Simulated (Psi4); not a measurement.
# GaH2ClO (SMILES [OH][GaH][Cl]): wB97X-V/def2-SVPD

What is the vertical singlet–triplet gap of GaH2ClO at wB97X-V/def2-SVPD? 

The results are computed with Psi4 1.11.

5 further runs of the same task are left out: 2 that didn't finish, 3 set aside as unsound or not needed. Runs told in other sessions of the task aren't counted.

### 1 The molecule

The species is GaH2ClO (5 atoms), meant as a singlet with charge 0. SMILES: `[OH][GaH][Cl]`. Geometry: relaxed at PBE0-D4/def2-TZVP. This is one conformer, not always the lowest.

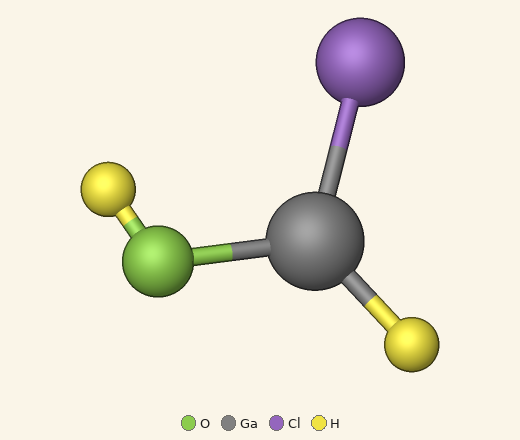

The structure, seen from a chosen angle (oxygen green, gallium grey, chlorine purple, hydrogen yellow).

### 2 A single-point energy at wB97X-V/def2-SVPD

File job.py:

```python
import psi4

psi4.set_memory('2200 MB')
psi4.set_num_threads(1)
psi4.set_output_file('run.log', False)

mol = psi4.geometry("""
0 1
O     -1.152400     0.516000    -0.496900
Ga     0.470000     0.208100     0.146200
Cl     0.927500    -1.856600     0.504600
H     -1.672300    -0.281800    -0.622300
H      1.477200     1.340600     0.426900
symmetry c1
""")

psi4.set_options({
    'basis': 'def2-SVPD',
    'reference': 'rks',
    'puream': True,
    'e_convergence': 1e-09,
    'd_convergence': 1e-08,
    'scf_type': 'pk',
    'dft_radial_points': 99,
    'dft_spherical_points': 590,
})

e, wfn = psi4.energy('WB97X-V', return_wfn=True)
print(f'total energy {e:.8f} hartree = {e * 27.211386:.5f} eV')
```

Run with:

```
$ python job.py
```

run.log:

```text
ianni,

    h
    h
    h

    -----------------------------------------------------------------------

    Memory:     2.0 GiB
    Threads:    1
                ecpint, einsums, f̶o̶r̶t̶e̶, gauxc, gcp, g̶d̶m̶a̶, geometric, g̶p̶u̶_̶d̶f̶c̶c̶,
                i̶n̶t̶e̶g̶r̶a̶t̶o̶r̶x̶x̶, i̶p̶i̶, libefp, m̶d̶i̶, m̶p̶2̶d̶, m̶r̶c̶c̶, ooo,
                o̶p̶e̶n̶f̶e̶r̶m̶i̶o̶n̶p̶s̶i̶4̶, pcmsolver, p̶s̶i̶4̶f̶o̶c̶k̶c̶i̶, p̶s̶i̶x̶a̶s̶,
                p̶y̶e̶i̶n̶s̶u̶m̶s̶, r̶e̶s̶p̶, s̶i̶m̶i̶n̶t̶, s̶n̶s̶m̶p̶2̶,
                v̶2̶r̶d̶m̶_̶c̶a̶s̶s̶c̶f̶

   => Loading Basis Set <=

    Name: DEF2-SVPD
    Role: ORBITAL
    Keyword: BASIS

         ---------------------------------------------------------
                                   SCF
                              RKS Reference
                        1 Threads,   2098 MiB Core
         ---------------------------------------------------------

  ==> Geometry <==

    Molecular point group: c1
    Full point group: C1

    Geometry (in Angstrom), charge = 0, multiplicity = 1:

       Center              X                  Y                   Z               Mass
    ------------   -----------------  -----------------  -----------------  -----------------
         O           -1.531379267444     0.854454551066    -0.657495556295    15.994914619570
         GA           0.091020732556     0.546554551066    -0.014395556295    68.925573500000
         CL           0.548520732556    -1.518145448934     0.344004443705    34.968852682000
         H           -2.051279267444     0.056654551066    -0.782895556295     1.007825032230
         H            1.098220732556     1.679054551066     0.266304443705     1.007825032230

  Running in c1 symmetry.

  Rotational constants: A =      0.51299  B =      0.11340  C =      0.09287 [cm^-1]
  Rotational constants: A =  15379.12728  B =   3399.55593  C =   2784.12510 [MHz]
  Nuclear repulsion =  255.054728086578365

  Charge       = 0
  Multiplicity = 1
  Electrons    = 58
  Nalpha       = 29
  Nbeta        = 29

  ==> Algorithm <==

  SCF Algorithm Type is PK.
  DIIS enabled.
  MOM disabled.
  Fractional occupation disabled.
  Guess Type is SAD.
  Energy threshold   = 1.00e-09
  Density threshold  = 1.00e-08
  Integral threshold = 1.00e-12

  ==> Primary Basis <==

  Basis Set: DEF2-SVPD
    Blend: DEF2-SVPD
    Number of shells: 42
    Number of basis functions: 104
    Number of Cartesian functions: 112
    Spherical Harmonics?: true
    Max angular momentum: 2

  ==> DFT Potential <==

   => LibXC <=

    Version 7.1.2

   => Composite Functional: WB97X-V <=

    wB97X-V Hyb-GGA Exchange-Correlation Functional

    Deriv               =              1
    GGA                 =           TRUE
    Meta                =          FALSE

    Exchange Hybrid     =           TRUE
    MP2 Hybrid          =          FALSE

   => Exchange-Correlation Functionals <=

    1.0000   wB97X-V range-separated functional

   => Exact (HF) Exchange <=

    0.8330            HF,LR [omega = 0.3000]
    0.1670               HF

   => LibXC Density Thresholds  <==

    XC_HYB_GGA_XC_WB97X_V:  1.00E-14

   => VV10 Non-Local Parameters <=

    VV10 B              =     6.0000E+00
    VV10 C              =     1.0000E-02

   => Molecular Quadrature <=

    Radial Scheme          =       TREUTLER
    Pruning Scheme         =           NONE
    Nuclear Scheme         =       TREUTLER

    Blocking Scheme        =         OCTREE
    BS radius alpha        =              1
    Pruning alpha          =              1
    Radial Points          =             99
    Spherical Points       =            590
    Total Points           =         281451
    Total Blocks           =           2121
    Max Points             =            256
    Max Functions          =            102
    Weights Tolerance      =       1.00E-15

  ==> Integral Setup <==

  Using in-core PK algorithm.
   Calculation information:
      Number of atoms:                   5
      Number of AO shells:              42
      Number of primitives:             80
      Number of atomic orbitals:       112
      Number of basis functions:       104

      Integral cutoff                 1.00e-12
      Number of threads:                 1

  Performing in-core PK
  Using 44725590 doubles for integral storage.
  We computed 382360 shell quartets total.
  Whereas there are 408156 unique shell quartets.

  Computing range-separated integrals for PK
  We computed 382360 wK shell quartets total.
  Whereas there are 408156 wK unique shell quartets.

  ==> DiskJK: Disk-Based J/K Matrices <==

    J tasked:                  Yes
    K tasked:                  Yes
    wK tasked:                 Yes
    Omega:               3.000E-01
    Memory [MiB]:              892
    Schwarz Cutoff:          1E-12

  Cached 50.0% of DFT collocation blocks in 0.334 [GiB].

  Minimum eigenvalue in the overlap matrix is 4.6229488846E-04.
  Reciprocal condition number of the overlap matrix is 7.1039377426E-05.
    Using symmetric orthogonalization.

  ==> Pre-Iterations <==

  SCF Guess: Superposition of Atomic Densities via on-the-fly atomic UHF (no occupation information).

   -------------------------
    Irrep   Nso     Nmo
   -------------------------
     A        104     104
   -------------------------
    Total     104     104
   -------------------------

  ==> Iterations <==

                        Total Energy        Delta E     RMS |[F,P]|

   @RKS iter SAD: -2457.06508984369202   -2.45707e+03   0.00000e+00
   @RKS iter   1: -2459.14395640291877   -2.07887e+00   2.44985e-02 DIIS/ADIIS
   @RKS iter   2: -2424.77621076173637    3.43677e+01   1.02470e-01 ADIIS
   @RKS iter   3: -2459.54175015281999   -3.47655e+01   2.65293e-02 DIIS/ADIIS
   @RKS iter   4: -2460.84967803817517   -1.30793e+00   1.29607e-03 DIIS/ADIIS
   @RKS iter   5: -2460.85665011233414   -6.97207e-03   2.85435e-04 DIIS/ADIIS
   @RKS iter   6: -2460.85716745039872   -5.17338e-04   8.16707e-05 DIIS
   @RKS iter   7: -2460.85720233577877   -3.48854e-05   2.96295e-05 DIIS
   @RKS iter   8: -2460.85720637698205   -4.04120e-06   1.11495e-05 DIIS
   @RKS iter   9: -2460.85720707409700   -6.97115e-07   2.75447e-06 DIIS
   @RKS iter  10: -2460.85720716370224   -8.96052e-08   6.43163e-07 DIIS
   @RKS iter  11: -2460.85720716918058   -5.47834e-09   1.28558e-07 DIIS
   @RKS iter  12: -2460.85720716946162   -2.81034e-10   3.11462e-08 DIIS
   @RKS iter  13: -2460.85720716948344   -2.18279e-11   4.23294e-09 DIIS
  Energy and wave function converged.

  ==> Post-Iterations <==

   Electrons on quadrature grid:
      Ntotal   =   58.0000019047 ; deviation = 1.905e-06

    Orbital Energies [Eh]
    ---------------------

    Doubly Occupied:

       1A   -372.407690     2A   -101.497034     3A    -45.988676
       4A    -40.747525     5A    -40.743846     6A    -40.742519
       7A    -19.236629     8A     -9.559337     9A     -7.318372
      10A     -7.313405    11A     -7.312576    12A     -5.650904
      13A     -3.943188    14A     -3.934909    15A     -3.930918
      16A     -1.117219    17A     -1.006625    18A     -0.995045
      19A     -0.991740    20A     -0.991644    21A     -0.981693
      22A     -0.927483    23A     -0.629352    24A     -0.547835
      25A     -0.481201    26A     -0.454522    27A     -0.449792
      28A     -0.430510    29A     -0.422946

    Virtual:

      30A      0.026401    31A      0.036784    32A      0.067645
      33A      0.085103    34A      0.113959    35A      0.122590
      36A      0.139791    37A      0.142105    38A      0.148997
      39A      0.164931    40A      0.168332    41A      0.184572
      42A      0.200170    43A      0.227380    44A      0.228561
      45A      0.245992    46A      0.247827    47A      0.281026
      48A      0.307799    49A      0.311674    50A      0.327064
      51A      0.332628    52A      0.349171    53A      0.363502
      54A      0.378325    55A      0.388962    56A      0.420081
      57A      0.432164    58A      0.434742    59A      0.444366
      60A      0.491916    61A      0.524094    62A      0.575503
      63A      0.588297    64A      0.595937    65A      0.603452
      66A      0.611046    67A      0.723474    68A      0.741283
      69A      0.744038    70A      0.763137    71A      0.801844
      72A      0.840169    73A      0.885134    74A      0.927774
      75A      1.017375    76A      1.088657    77A      1.098366
      78A      1.112867    79A      1.134311    80A      1.171546
      81A      1.211441    82A      1.240345    83A      1.268908
      84A      1.320625    85A      1.508377    86A      1.562695
      87A      1.761370    88A      1.791444    89A      1.810427
      90A      1.885949    91A      1.892224    92A      2.032132
      93A      2.072224    94A      2.218966    95A      2.268607
      96A      2.322520    97A      2.357754    98A      2.471217
      99A      2.597631   100A      2.939687   101A      3.068557
     102A      3.132970   103A      3.270010   104A      3.989196

    Final Occupation by Irrep:
              A
    DOCC [    29 ]
    NA   [    29 ]
    NB   [    29 ]

  @RKS Final Energy: -2460.85720716948344

   => Energetics <=

    Nuclear Repulsion Energy =            255.0547280865783648
    One-Electron Energy =               -3931.5460720529567880
    Two-Electron Energy =                1301.8363307121539947
    DFT Exchange-Correlation Energy =     -86.4433398654078644
    Empirical Dispersion Energy =           0.0000000000000000
    VV10 Nonlocal Energy =                  0.2411459501481943
    Total Energy =                      -2460.8572071694838996

Computation Completed

Properties will be evaluated at   0.000000,   0.000000,   0.000000 [a0]

Properties computed using the SCF density matrix

 Multipole Moments:

 ------------------------------------------------------------------------------------
     Multipole            Electronic (a.u.)      Nuclear  (a.u.)        Total (a.u.)
 ------------------------------------------------------------------------------------

 L = 1.  Multiply by 2.5417464519 to convert [e a0] to [Debye]
 Dipole X            :          2.0584910           -1.9985696            0.0599214
 Dipole Y            :          0.7765120           -0.5554586            0.2210534
 Dipole Z            :          0.7113646           -0.7081602            0.0032044
 Magnitude           :                                                    0.2290533

 ------------------------------------------------------------------------------------

	total time  =         96 seconds =       1.60 minutes
```

On the terminal:

```text
total energy -2460.85720717 hartree = -66963.33536 eV
```

Wall time 98 s (1 thread of Intel Xeon Platinum 8259CL at 2.50GHz (Skylake/Cascade Lake), shared host); peak memory 0.91 GiB.

(Part 1 of 2 ends here.)
